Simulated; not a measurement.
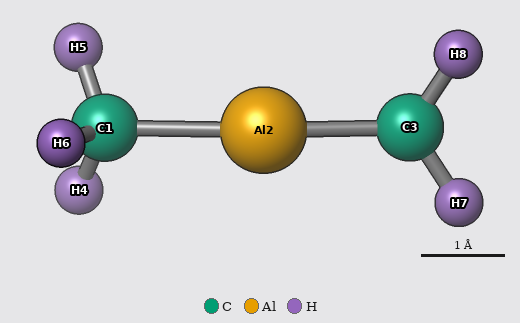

The structure (ball-and-stick view, seen at a tilt; atoms are numbered from 1 in the order of the input). Sticks mark near contacts.

## Single-point calculation, with input and output: C₂H₅Al

System: C₂H₅Al.
Method: PBE0/def2-TZVP, RKS, dispersion D4.

The geometry was optimised with PBE0/def2-SVP.

### Input file
```yaml
crystal:
  periodic: [false, false, false]
  atoms:
    - {symbol: C, position_ang: [-0.899708, 1.206691, -1.062593]}
    - {symbol: Al, position_ang: [0.032990, 0.147859, 0.278898]}
    - {symbol: C, position_ang: [0.909708, -1.053363, 1.273959]}
    - {symbol: H, position_ang: [-1.793549, 0.666916, -1.415923]}
    - {symbol: H, position_ang: [-0.248823, 1.364700, -1.938165]}
    - {symbol: H, position_ang: [-1.216181, 2.190352, -0.685434]}
    - {symbol: H, position_ang: [0.393098, -1.720928, 1.974220]}
    - {symbol: H, position_ang: [1.995765, -1.010327, 1.420538]}
basis:
  gaussian: {orbitals: def2-TZVP}
hamiltonian: {xc: {name: PBE0}, dispersion: d4}
```

Machine: 1 thread of Arm Neoverse V1, 24 GiB of memory available, shared host.

Run as:
```bash
dft run run.yaml --threads 1 --pin off --max-ram 3480MiB --events-out events.jsonl --progress --plain --runs-dir runs
```

### The program's output
```
Functional definition: PBE0
  name "PBE0"
  parameter a = 0.25
  parameter kappa = 0.804
  parameter beta = 0.06672455060314922
  exchange = (1 - a)*pbe_x(kappa = kappa, mu = beta*pi^2/3) + a*exact_x
  correlation = pbe_c(beta = beta)
859 factors; their error is unknown
mean field evaluation 1: about -8730.0682 eV, gradient 7.9e1 eV
mean field evaluation 2: about -8704.9652 eV, gradient 1.0e2 eV
mean field evaluation 4: about -8745.1486 eV, gradient 1.1e1 eV
mean field evaluation 8: about -8745.4497 eV, gradient 2.2e-1 eV
mean field evaluation 16: about -8745.4561 eV, gradient 6.3e-5 eV
mean field -8745.45606642 eV, -321.3895825578 hartree, gradient 6.3e-5 eV, S^2 0.000000; 0 other end points of the search recorded, 0 dependent functions left out
reference -8745.45609657 eV, -321.3895836660 hartree; 15, 15 occupied and 114, 114 virtual orbitals, 859 factors
Total energy: -8745.55435386 eV, -321.3931945547 hartree
```

### Summary

- outcome: converged
- total energy: −321.393195 hartree
- SCF energy: −321.389584 hartree
- dispersion energy: −0.003611 hartree
- basis functions: 129
- SCF solution under orbital rotations: stable
- wall time: 2.6 s
- peak memory: 0.19 GiB
